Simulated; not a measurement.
# Abstraction of F: SiH2(SiH3)F + C4H9 → SiH3(SiH2) + C4H9F

Species: SiH2(SiH3)F, singlet; C4H9 (2-butyl radical) `C[CH]CC`, doublet; SiH3(SiH2), doublet; C4H9F `CCC(C)F`, singlet. A radical takes F: the energy is the difference in strength between the Si–F bond broken and the C–F bond made.

Shapes, held fixed at every level: PBE0-D4/def2-TZVP. Flexible molecules stand in one conformer, not always the lowest. Programs: an electronic-structure code. The zero-point and thermal change to 298 K, harmonic and unscaled (PBE0-D4/def2-TZVP), is +5.7 kJ/mol.

| level | kind | ΔH(298 K) (kJ/mol) | less CCSD(T)/CBS estimate | core time (sum over the molecules) |
| --- | --- | --- | --- | --- |
| MP2/def2-TZVPP | perturbation theory | +125.7 | -4.6 | – |
| SPW92/def2-TZVPP | LDA | +99.7 | -30.6 | 20 s |
| B3LYP-D4/def2-TZVPP | global hybrid | +131.4 | +1.1 | 63 s |
| BHLYP-D4/def2-TZVPP | global hybrid | +140.0 | +9.7 | 49 s |
| PBE0-D4/def2-TZVPP | global hybrid | +119.6 | -10.7 | 45 s |
| r2SCAN0-D4/def2-TZVPP | global hybrid | +132.4 | +2.1 | 80 s |
| B2PLYP/def2-TZVPP | double hybrid | +133.4 | +3.1 | 74 s |
| CCSD(T)/CBS estimate | coupled cluster or CI | +130.3 | 0.0 | 2.1 h |

The highest level, CCSD(T)/CBS estimate, gives ΔH(298 K) = +130.3 kJ/mol; the levels span +99.7 to +140.0. The column of differences is taken from that level and isn't an error. No measured value is set beside it here. Open shells run unrestricted. The CBS estimate extrapolates MP2 from def2-TZVPP and def2-QZVPP and adds CCSD(T) − MP2 in the triple-zeta set, cores frozen. Core time is wall time times threads, on shared x86 and Arm servers, and rough.

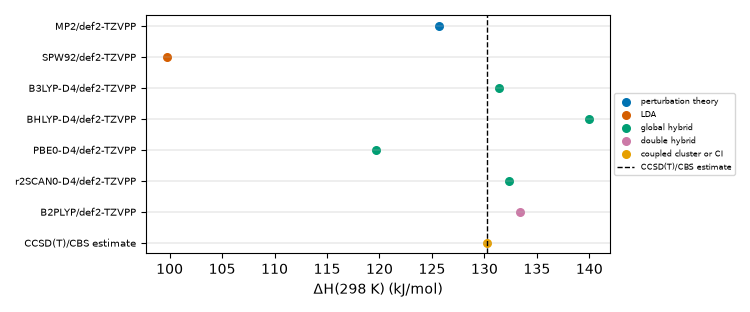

The values of the table, level by level.

Timing: 32 of the runs behind this (inputs of 7 to 14 atoms) took 0.9 s to 24 min of wall time each (median 5.5 s), on 2 to 4 threads of Arm Neoverse V1 (where recorded). Of these: PBE0-D4/def2-TZVPP single point (4 runs), 1.9 to 4.7 s each; B3LYP-D4/def2-TZVPP single point (4 runs), 2 to 6.5 s each; r2SCAN0-D4/def2-TZVPP single point (4 runs), 2.2 to 9 s each; CCSD(T)/def2-TZVPP single point (4 runs), 13 s to 24 min each. This isn't a like-for-like benchmark. Some hosts were shared, and the program was a development build.
